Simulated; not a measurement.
# How the atoms of MoTe₂ vibrate

A single layer of MoTe₂ with a hexagonal cell, 3.6 Å from its lowest to its highest nuclei; a = 3.491 Å in the plane. Drawn is one of the zone-centre modes. The arrows give direction and relative size of each atom's displacement. Modes computed with PBEsol by linear response.

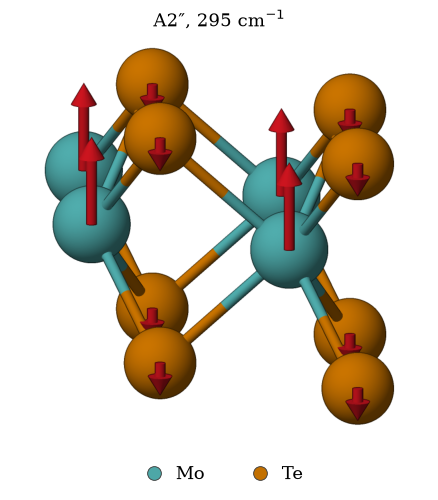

The A2″ mode at 295 cm⁻¹: Mo has 73 % of the kinetic energy.

Run time: 14 min on 8 threads of AMD EPYC 7R43 (Zen 3), shared host (DFPT phonons and Raman tensors, PBEsol, Te2Mo, 3 atoms, k-mesh 12×12×1, cutoff 420 eV).
